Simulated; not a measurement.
# What SnO (model cell, started as CsCl type) distorts into

Wanted: the energy along a soft mode of SnO (model cell, started as CsCl type) and the structure at the end.

Method: DFT PBEsol, scalar-relativistic, plane waves, PAW.

The structure was built from a prototype and need not be the compound's stable phase.

**1. The structure**

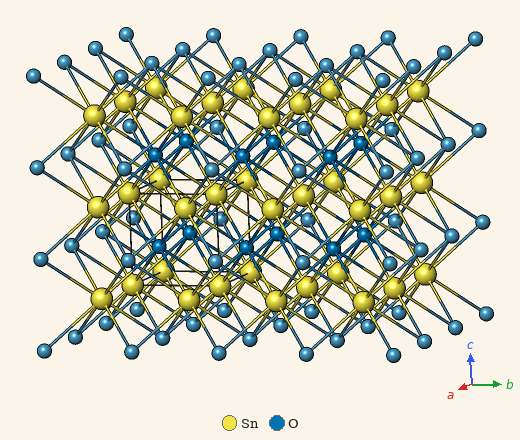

Start, viewed slightly off an axis; tin yellow, oxygen blue. 2×3×2 cells are drawn. Some periodic images of atoms are drawn too.

**2. Response at finite wavevector**

The cell comes from relaxations at this level that are not shown. Stability and thermal properties need the whole zone. Linear response on a 4×4×4 q mesh gives force constants as far as a supercell of that size would.

input.yaml

```yaml
crystal:
  lattice:
    - [3.0805550157, 0.0, 0.0]
    - [0.0, 3.0805550157, 0.0]
    - [0.0, 0.0, 3.0805550157]
  atoms:
    - { symbol: Sn, position: [0.0, 0.0, 0.0] }
    - { symbol: O, position: [0.5, 0.5, 0.5] }
kpoints:
  mp_grid: { grid: [12, 12, 12] }
hamiltonian:
  xc: pbesol
scf:
  occupations: { method: methfessel_paxton, width: 0.15 }
output:
  eigenvalues: true
phonons:
  method: dfpt
  qmesh: [4, 4, 4]
  temperatures: { t_max: 1000, t_step: 50 }
  qpath:
    path:
      - [[0.0, 0.0, 0.0], [0.0, 0.5, 0.0], [0.5, 0.5, 0.0], [0.0, 0.0, 0.0], [0.5, 0.5, 0.5], [0.0, 0.5, 0.0]]
      - [[0.5, 0.5, 0.5], [0.5, 0.5, 0.0]]
    npoints: 10
```

Launch:

```sh
> dft run input.yaml --threads 4 --pin off --max-ram 7168MiB --backend cpu --events-out ev --progress --plain --runs-dir out
```

Numbers of over 12 decimals in the logs are rounded to 6 here.

Output:

```text
Engine: dft, aarch64-unknown-linux-gnu
Pseudopotentials: kind: paw
Pseudopotential: Sn, paw, valence charge 14, recommended cutoff 420 eV (normal), Sn.paw
Pseudopotential: O, paw, valence charge 6, recommended cutoff 420 eV (normal), O.paw
Functional definition: PBEsol
  exchange = pbesol_x
  correlation = pbesol_c
Crystal: 2 atoms, lattice volume = 29.234 Å³
Basis set: ecut = 420 eV, 587 PW (Γ), exchange–correlation on 48×48×48 points (8 copies of the dense FFT grid, shifted against one another)
Bands: 14, of which v1, the nominal top of the filled ones, is band 10 counted from 1 (9 counted from 0)
Symmetry: 48 space group operations
k-points: 84 of 1728
Non-local potential: Sn, projectors of the file, l = 0: 2, l = 1: 2, l = 2: 2, l = 3: 2
Non-local potential: O, projectors of the file, l = 0: 2, l = 1: 2, l = 2: 1
PAW form: soft (Blöchl's): semilocal exchange-correlation on the pseudo side does not see the compensation charge
PAW frozen core: Sn, regenerated for the run's functional, and the local potential with it (the file was generated under x = pbe(κ = 0.804, μ = 0.219515), c = pbe(β = 0.066725))
PAW frozen core: O, regenerated for the run's functional, and the local potential with it (the file was generated under x = pbe(κ = 0.804, μ = 0.219515), c = pbe(β = 0.066725))
PAW one-centre angular grid: Sn, 590 points (default); XC on 64 Gauss nodes
PAW one-centre angular grid: O, 110 points (default); XC on 64 Gauss nodes
Initial density: superposition of atomic densities (neutral atoms: chi_scale 0, normalization atom), corrected by the library's trained network
Initial wavefunctions: pseudopotential atomic-orbital guess
Functional: x = pbesol(κ = 0.804, μ = 0.123457), c = pbesol(β = 0.046)
SCF iter   1: F=—  HF=-6509.226150 eV  |F-HF|=—  |Δ(HF+E_count)|=         —  Δρ=1.13e-2  dr2=3.01e-2  ethr=1.77e-3  ⟨swp⟩=5.1  Hψ=5942  notcnv=0
preconditioner: auto → none  [insulator: Δε(μ)=0.265 eV  Ē_g=20.016 eV  σ=0.150 eV  W_gap=0.65  n_scr=6 (ndim 8)  ℏωp=30.7 eV  f_vac=0.000  D(μ)=0.16/eV (n_scr^D=0)  ε∞_Penn≈3.4]
SCF iter   2: F=—  HF=-6509.218242 eV  |F-HF|=—  |Δ(HF+E_count)|=   7.91e-3  S|Δr|=    0.00e0  Δρ=3.69e-3  dr2=4.11e-3  ethr=1.50e-4  ⟨swp⟩=1.6  Hψ=2008  notcnv=0
SCF iter   3: F=—  HF=-6509.217512 eV  |F-HF|=—  |Δ(HF+E_count)|=   7.30e-4  S|Δr|=    0.00e0  Δρ=5.21e-4  dr2=8.05e-5  ethr=2.06e-5  ⟨swp⟩=2.0  Hψ=1329  notcnv=0
SCF iter   4: F=—  HF=-6509.217506 eV  |F-HF|=—  |Δ(HF+E_count)|=   5.81e-6  S|Δr|=    0.00e0  Δρ=1.10e-4  dr2=2.49e-6  ethr=4.02e-7  ⟨swp⟩=1.7  Hψ=1301  notcnv=0
SCF iter   5: F=—  HF=-6509.217506 eV  |F-HF|=—  |Δ(HF+E_count)|=   2.40e-7  S|Δr|=    0.00e0  Δρ=1.05e-5  dr2=1.04e-8  ethr=1.24e-8  ⟨swp⟩=2.3  Hψ=1503  notcnv=0
SCF iter   6: F=—  HF=-6509.217506 eV  |F-HF|=—  |Δ(HF+E_count)|=   2.06e-8  S|Δr|=    0.00e0  Δρ=5.07e-7  dr2=4.83e-11  ethr=5.19e-11  ⟨swp⟩=2.0  Hψ=2006  notcnv=0
SCF iter   7: F=-6509.217506 eV  HF=-6509.217506 eV  |F-HF|=0.00e0  |Δ(HF+E_count)|=  2.64e-11  S|Δr|=    0.00e0  Δρ=1.19e-7  dr2=2.80e-12  ethr=1.00e-12  ⟨swp⟩=5.2  Hψ=4876  notcnv=0
SCF 1 converged in 7 iterations: F = -6509.217506 eV  dr2 = 2.80e-12
  greatest PAW one-centre occupation: 0.993 electrons in one spin orbital (limit 2), on the Sn atom at site 0 (counted from 0), in its partial waves of l = 2
Initial density: read from a saved state, or passed on in memory by an earlier SCF of this step, an earlier step, the calling program or the single point that the run made first
iter 1 solved again at ethr=7.25e-8 eV; its pass at ethr=3.10e-3 eV (dr2=1.45e-5 eV) is discarded
SCF iter   1: F=—  HF=-6509.217508 eV  |F-HF|=—  |Δ(HF+E_count)|=         —  Δρ=8.01e-7  dr2=1.56e-10  ethr=7.25e-8  ⟨swp⟩=3.0  Hψ=8851  notcnv=0
eigensolver tolerance schedule: the retry pair's looser diagonalisation over-reported the residual by 92925.45 of it (diagonalisation noise at an unbounded share of the residual, at the tolerance the schedule requests for it); recorded, not acted on — ethr = c·dr2/N_el stays at c = 1.0e-1
preconditioner: auto → none  [metal: Δε(μ)=0.082 eV  Ē_g=20.083 eV  σ=0.150 eV  W_gap=0.42  n_scr=6 (ndim 8)  ℏωp=30.7 eV  f_vac=0.000  D(μ)=0.16/eV (n_scr^D=0)]
SCF iter   2: F=—  HF=-6509.217506 eV  |F-HF|=—  |Δ(HF+E_count)|=   2.26e-6  S|Δr|=    0.00e0  Δρ=4.76e-7  dr2=5.27e-11  ethr=1.00e-12  ⟨swp⟩=3.0  Hψ=2452  notcnv=0
SCF iter   3: F=—  HF=-6509.217506 eV  |F-HF|=—  |Δ(HF+E_count)|=  7.28e-12  S|Δr|=    0.00e0  Δρ=2.62e-7  dr2=1.63e-11  ethr=1.00e-12  ⟨swp⟩=1.0  Hψ=1176  notcnv=0
SCF iter   4: F=-6509.217506 eV  HF=-6509.217506 eV  |F-HF|=7.28e-12  |Δ(HF+E_count)|=  5.46e-12  S|Δr|=    0.00e0  Δρ=1.76e-7  dr2=7.47e-12  ethr=1.00e-12  ⟨swp⟩=2.9  Hψ=3372  notcnv=0
SCF 2 converged in 4 iterations: F = -6509.217506 eV  dr2 = 7.47e-12
phonons: the bands overlap, so this run is a metal and interpolates without the dipole-dipole term. If the crystal is really an insulator or semiconductor, its LO-TO splitting is missing
NSCF: frozen V_eff on 84 k-points
NSCF: frozen V_eff on 196 k-points
DFPT response loops at q = (0, 0, 0) (fractional): preconditioner auto → Kerker (q_TF=auto, 2.561 Å⁻¹) (partly filled bands, converged f_vac=0.000); β = 1.00, the filter's whole step (`scf.mixing.beta` (0.50) is not read by the response loops under this deck's `scf.mixing.preconditioner`; to damp them name `kerker` or `kerker_dos`, under which they read `scf.mixing.beta`, and type it under 1.00, their step now; both keys bind the ground state too); Broyden in place of MSR1
NSCF: frozen V_eff on 1176 k-points
DFPT response loops at q = (0, 0, 0.25) (fractional): mixed as the last ones told, above
NSCF: frozen V_eff on 686 k-points
DFPT response loops at q = (0, 0, -0.5) (fractional): mixed as the last ones told, above
NSCF: frozen V_eff on 2016 k-points
DFPT response loops at q = (0, 0.25, 0.25) (fractional): mixed as the last ones told, above
NSCF: frozen V_eff on 1176 k-points
DFPT response loops at q = (0, 0.25, -0.5) (fractional): mixed as the last ones told, above
NSCF: frozen V_eff on 686 k-points
DFPT response loops at q = (0, -0.5, -0.5) (fractional): mixed as the last ones told, above
NSCF: frozen V_eff on 1872 k-points
DFPT response loops at q = (0.25, 0.25, 0.25) (fractional): mixed as the last ones told, above
NSCF: frozen V_eff on 2016 k-points
DFPT response loops at q = (0.25, 0.25, -0.5) (fractional): mixed as the last ones told, above
NSCF: frozen V_eff on 1176 k-points
DFPT response loops at q = (0.25, -0.5, -0.5) (fractional): mixed as the last ones told, above
NSCF: frozen V_eff on 392 k-points
DFPT response loops at q = (-0.5, -0.5, -0.5) (fractional): mixed as the last ones told, above
SCF converged after 7 iterations
Stability not checked: this state was not tested for a lower state beside it, because cold or Methfessel-Paxton smearing, or corrected tetrahedra, fill the levels in a way that the test cannot read (fill_not_monotonic; see scf.lower_state_search)
Free energy (F): -6509.217506 eV
Harris-Foulkes:  -6509.217506 eV  (|F-HF|=0.00e0)
Internal energy: -6509.217356 eV  (E = F + TS)
E sigma→0 (E₀):  -6509.217468 eV
Entropy (-TS):   -0.000149 eV (-0.075 meV/atom)
Fermi energy:    12.041925 eV
--- Per-component energies (eV) ---
  E_band       = -40.470142
  E_kinetic    = 358.626053
  E_local      = -890.229815  (includes V_loc(G=0)·N_el)
  E_nonlocal   = 17.175187
  E_hartree    = 524.160831
  E_xc         = -453.568530
  E_vxc        = -191.863827  (∫ρ·V_xc dr)
  E_paw        = -4212.367725  (= ΣΔE_a)
  E_vpaw       = -382.501788  (= ΣTr[D̂ρ^β])
  E_aug_tail   = 0.002315  (compensation charges beyond the density's cutoff)
  E_ewald      = -1853.335800
  E_core_change = 0.320128  (= ΣΔE_core)
  E_smearing   = -0.000149  (= −TS)
  E_closure    = -0.000000  (closes the sum)
  Σ components = -6509.217506   (vs F -6509.217506, Δ=0.00e0)
--- Band table (eV; the first three rows and the last of 84) ---
  k-point 0: bands = [... 6 lower, 4.4632, 9.2804, 9.2804, 9.2804, 19.9630, 19.9630, 20.2366, 20.2366]
  k-point 1: bands = [... 6 lower, 4.3587, 9.3107, 9.3291, 9.3291, 18.5207, 20.0460, 20.1909, 20.1909]
  k-point 2: bands = [... 6 lower, 4.0677, 9.4197, 9.4644, 9.4644, 16.9667, 20.0508, 20.0508, 20.2959]
  k-point 83: bands = [... 6 lower, 8.4427, 8.4427, 8.4427, 10.8772, 11.8214, 11.8214, 11.8214, 24.4953]
--- Phonons (Γ-DFPT): 2 representative perturbations + reference (Σ response iterations 7) ---
  ASR residual: 1.046e-4 → 0.000e0 eV/Å²; symmetrization residual: 3.010e-6 eV/Å²
  ASR residual per site (eV/Å²): 1.05e-4 7.05e-5
  Γ frequencies (cm⁻¹): -268.74 -268.74 -268.74 0.00 0.00 0.00
--- Phonons (arbitrary-q DFPT): 10 irreducible q on the 4×4×4 mesh ---
  q = [0.0000, 0.0000, 0.0000] (star 1, of the zone-centre solve; hermiticity 1.61e-6, symmetrization 5.22e-12): -268.74 -268.74 -268.74 -0.00 0.00 0.00
  q = [0.0000, 0.0000, 0.2500] (star 6, 4 solved perturbations in 1848 linear systems a pass and spin channel, the states on 588 of 1728 k-point pairs; hermiticity 3.61e-7, symmetrization 7.39e-13): -187.53 -187.53 -25.58 -25.58 130.41 268.00
  q = [0.0000, 0.0000, -0.5000] (star 3, 4 solved perturbations in 1078 linear systems a pass and spin channel, the states on 343 of 1728 k-point pairs; hermiticity 1.11e-14, symmetrization 2.55e-12): -96.45 -96.45 44.28 44.28 187.81 322.92
  q = [0.0000, 0.2500, 0.2500] (star 12, 4 solved perturbations in 3108 linear systems a pass and spin channel, the states on 1008 of 1728 k-point pairs; hermiticity 7.98e-7, symmetrization 3.70e-14): -264.84 -166.41 -57.28 105.38 118.78 255.00
  q = [0.0000, 0.2500, -0.5000] (star 12, 6 solved perturbations on 588 of 1728 k-point pairs; hermiticity 1.24e-7, symmetrization 2.19e-14): -153.44 -108.62 -104.74 -83.03 168.23 173.97
  q = [0.0000, -0.5000, -0.5000] (star 3, 4 solved perturbations in 1078 linear systems a pass and spin channel, the states on 343 of 1728 k-point pairs; hermiticity 2.45e-7, symmetrization 1.33e-13): -282.82 -282.82 -166.66 -121.00 146.77 146.77
  q = [0.2500, 0.2500, 0.2500] (star 8, 2 solved perturbations on 936 of 1728 k-point pairs; hermiticity 3.25e-7, symmetrization 4.72e-12): -122.85 -122.85 -95.53 111.46 111.46 158.01
  q = [0.2500, 0.2500, -0.5000] (star 12, 4 solved perturbations in 3108 linear systems a pass and spin channel, the states on 1008 of 1728 k-point pairs; hermiticity 4.90e-7, symmetrization 1.50e-12): -221.69 -145.98 44.16 143.47 157.14 203.72
  q = [0.2500, -0.5000, -0.5000] (star 6, 4 solved perturbations in 1848 linear systems a pass and spin channel, the states on 588 of 1728 k-point pairs; hermiticity 2.65e-7, symmetrization 5.24e-13): 28.82 55.53 55.53 162.26 164.28 164.28
  q = [-0.5000, -0.5000, -0.5000] (star 1, 2 solved perturbations on 196 of 1728 k-point pairs; hermiticity 7.05e-14, symmetrization 1.41e-11): 121.49 121.49 121.49 255.08 255.08 255.08
  sum rule: each row above includes the acoustic sum rule's correction from the zone centre's row sums; it moved no ω² by more than (1.09 cm⁻¹)²
  mesh force constants: q→R imaginary residual 3.40e-18; ASR residual 1.046e-4 → 0.000e0 eV/Å²; symmetrization residual 3.109e-15 eV/Å²
  interpolated dispersion: 62 rows × 6 modes
  density of states and harmonic sums: on the 20×20×20 q-mesh, interpolated from the force constants of a 4×4×4 supercell (no non-analytic term)
  largest difference from the sums on the solved wave vectors: F 1.81e-3 eV, S 3.20e-6 and C_V 1.78e-6 eV/K
  zero-point energy: 0.028993 eV/cell   skipped modes (ω ≤ 0): 791, of them read as no rigid motion or as one in doubt: 788 (2.793e0 modes/cell left out, lowest -282.82 cm⁻¹)   left out of the sums: 4.66e-1 of the cell's modes: C_V's classical limit lies that fraction below 3 k_B per atom; for a crystal, a wire or a layer, F and S can be off by more, and a phonons.interpolated_qmesh denser along its periods is the remedy for the sampling
```

Run time: 2.5 min. Hardware: 4 threads of Arm Neoverse V2, shared host; peak memory 1.3 GiB.

This step gave:

| Item | Value |
| --- | --- |
| volume per atom | 14.62 Å³ |
| gap on the k-mesh | 0 eV |
| sum-rule residual before enforcement | 1.05e-4 eV/Å² |
| lowest frequency on the path | -282.8 cm⁻¹ |
| point group | m-3m |
| highest frequency on the path or at a solved wavevector | 329.7 cm⁻¹ |
| highest optical mode at the zone centre (no LO-TO term) | -268.7 cm⁻¹ |
| lowest optical zone-centre mode | -268.7 cm⁻¹ |
| lowest mode on the q mesh (acoustic modes at Γ apart) | -282.8 cm⁻¹ |

Frequencies (cm⁻¹) solved at each irreducible wavevector; negative means imaginary. Frequencies by wavevector, by row:

```tsv
q in reciprocal lattice units	star	mode 1	mode 2	mode 3	mode 4	mode 5	mode 6
0 0 0	1	-268.7	-268.7	-268.7	0	0	0
0 0 0.25	6	-187.5	-187.5	-25.6	-25.6	130.4	268
0 0 -0.5	3	-96.5	-96.5	44.3	44.3	187.8	322.9
0 0.25 0.25	12	-264.8	-166.4	-57.3	105.4	118.8	255
0 0.25 -0.5	12	-153.4	-108.6	-104.7	-83	168.2	174
0 -0.5 -0.5	3	-282.8	-282.8	-166.7	-121	146.8	146.8
0.25 0.25 0.25	8	-122.8	-122.8	-95.5	111.5	111.5	158
0.25 0.25 -0.5	12	-221.7	-146	44.2	143.5	157.1	203.7
0.25 -0.5 -0.5	6	28.8	55.5	55.5	162.3	164.3	164.3
-0.5 -0.5 -0.5	1	121.5	121.5	121.5	255.1	255.1	255.1
```

Interpolated from a 4×4×4 q mesh. Phonon branches along the path, in cm⁻¹:

```tsv
point	branch 1	branch 2	branch 3	branch 4	branch 5	branch 6
Γ	-269	-269	-269	0	0	0
X	-96	-96	44	44	188	323
M	-283	-283	-167	-121	147	147
Γ	-269	-269	-269	0	0	0
R	122	122	122	255	255	255
X	-96	-96	44	44	188	323
jump to R	122	122	122	255	255	255
M	-283	-283	-167	-121	147	147
```

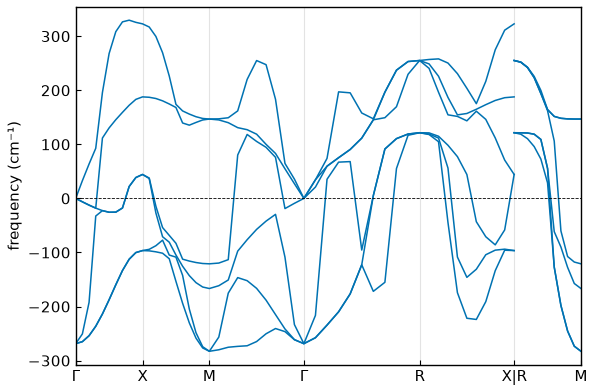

Phonon branches along the path.

Symmetry leaves 10 wavevectors to solve. The lowest mode among them, the acoustic zeros apart, lies at q = (0, -0.5, -0.5) and is imaginary, 282.8i cm⁻¹, so the energy falls along it.

**3. The mode frozen in, largest atomic shift 0 Å**

The mode followed lies at Γ with frequency 268.7i cm⁻¹ and is 3-fold degenerate, one of the unstable modes though not the softest. At small amplitude the distorted cell has space group no. 99 by a symmetry search on the positions. The undistorted cell that holds it gives the zero of energy on the same k mesh.

input.yaml, the sections that differ from step 2:

```yaml
output:
  forces: true
  stress: true
  eigenvalues: true
# crystal, kpoints, hamiltonian, scf: as in step 2
# phonons: removed
```

Output:

```text
[...]
Crystal: 2 atoms, lattice volume = 29.234 Å³
Basis set: ecut = 420 eV, 587 PW (Γ), exchange–correlation on 48×48×48 points (8 copies of the dense FFT grid, shifted against one another)
Bands: 14, of which v1, the nominal top of the filled ones, is band 10 counted from 1 (9 counted from 0)
Symmetry: 48 space group operations
[...]
k-points: 84 of 1728
[...]
--- Band table (eV; the first three rows and the last of 84) ---
  k-point 0: bands = [... 6 lower, 4.4632, 9.2804, 9.2804, 9.2804, 19.9629, 19.9629, 20.2366, 20.2366]
  k-point 1: bands = [... 6 lower, 4.3588, 9.3107, 9.3291, 9.3291, 18.5207, 20.0460, 20.1909, 20.1909]
  k-point 2: bands = [... 6 lower, 4.0677, 9.4197, 9.4644, 9.4644, 16.9667, 20.0509, 20.0509, 20.2959]
  k-point 83: bands = [... 6 lower, 8.4427, 8.4427, 8.4427, 10.8772, 11.8214, 11.8214, 11.8214, 24.4952]
[key lines of the parts left out:]
SCF converged after 5 iterations
Free energy (F): -6509.217506 eV
Fermi energy:    12.041921 eV
P = ⅓ Tr σ = -0.0012 GPa (-0.012 kbar)
```

Elapsed: 0.55 s, on 4 threads; peak memory 0.31 GiB; 1.7 s of CPU time.

Numbers from this step:

| Quantity | Value |
| --- | --- |
| pressure | -0.001189 GPa |
| energy from the undistorted cell | 0 meV/atom |

The run ends at a pressure of 0.00 GPa.

**4. The mode frozen in, largest atomic shift 0.6 Å**

The atoms are moved along the unstable eigenvector, the largest shift by 0.6 Å, with the cell fixed.

input.yaml, the sections that differ from step 3:

```yaml
crystal:
  lattice:
    - [3.0805550157, 0.0, 0.0]
    - [0.0, 3.0805550157, 0.0]
    - [0.0, 0.0, 3.0805550157]
  atoms:
    - { symbol: Sn, position: [0.0, 0.0262499097, 0.0] }
    - { symbol: O, position: [0.5, 0.3052299027, 0.5] }
# kpoints, hamiltonian, scf, output: as in step 3
```

Output:

```text
[...]
Crystal: 2 atoms, lattice volume = 29.234 Å³
Basis set: ecut = 420 eV, 587 PW (Γ), exchange–correlation on 48×48×48 points (8 copies of the dense FFT grid, shifted against one another)
Bands: 14, of which v1, the nominal top of the filled ones, is band 10 counted from 1 (9 counted from 0)
Symmetry: 8 space group operations
[...]
k-points: 196 of 1728 (time reversal used)
[...]
--- Band table (eV; the first three rows and the last of 196) ---
  k-point 0: bands = [... 6 lower, 4.9517, 8.3613, 8.3613, 9.5718, 17.4088, 19.8695, 20.8549, 20.8549]
  k-point 1: bands = [... 6 lower, 4.7493, 8.4196, 8.4626, 9.6103, 17.5647, 18.9349, 20.7494, 21.5849]
  k-point 2: bands = [... 6 lower, 4.2307, 8.5815, 8.7177, 9.7317, 17.4261, 18.0757, 20.4555, 22.5186]
  k-point 195: bands = [... 6 lower, 6.6693, 6.6693, 8.4305, 10.7025, 12.0316, 14.0360, 14.0360, 23.2834]
[key lines of the parts left out:]
SCF converged after 6 iterations
Free energy (F): -6509.667540 eV
Fermi energy:    12.019988 eV
P = ⅓ Tr σ = 5.2594 GPa (52.594 kbar)
```

Run time: 1.7 s. Hardware: 4 threads; peak memory 0.38 GiB; 6.1 s of CPU time.

Numbers from this step:

* pressure: 5.259 GPa
* energy from the undistorted cell: -225.0 meV/atom

The energy, extrapolated to zero smearing, is -225.03 meV/atom against the undistorted cell.

The run ends at a pressure of 5.26 GPa, with forces up to 0.52 eV/Å.

**5. Energy along the mode, all amplitudes (two of the runs are shown above)**

An imaginary frequency means negative curvature, so the energy should fall and then rise again as anharmonic terms take over.

This step gave:

```
depth at the lowest point sampled  : 225.0 meV/atom
largest atomic shift at that point : 0.6 Å
```

Table of energy from the parent by largest atomic shift:

```tsv
largest atomic shift (Å)	energy from the parent (meV/atom)
0.000	0
0.040	-1.92
0.080	-7.63
0.140	-22.8
0.220	-53.3
0.320	-102
0.450	-167
0.600	-225
```

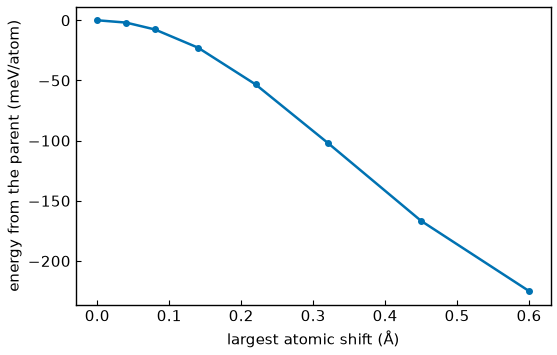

Energy from the parent against largest atomic shift.

Displacement at unit largest shift by atom:

```tsv
atom	x (Å)	y (Å)	z (Å)	size
Sn1	0.00	0.14	0.00	0.14
O2	0.00	-1.00	0.00	1.00
```

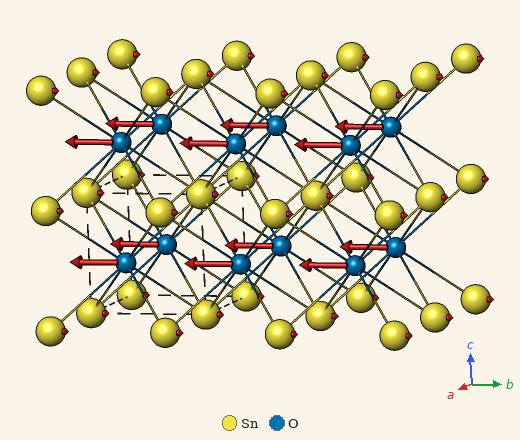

Displacement at unit largest shift as arrows, the longest 1 Å. 2×3×2 cells are drawn. Some periodic images of atoms are drawn too.

The lowest of the steps tried is the last one, at 0.6 Å, 225 meV/atom below the parent; the bottom of the well need not coincide with a step.

(Part 1 of 2 ends here.)

[Logs are printed without paths, hosts, clocks, repeated set-up lines and the standing remarks that a program may print on its own settings, such as how far it seeks lower states.]

[Hosts, paths, dates, database ids (printed as entryN), source tags and the programs' standing remarks are cut or masked in the printed files.]
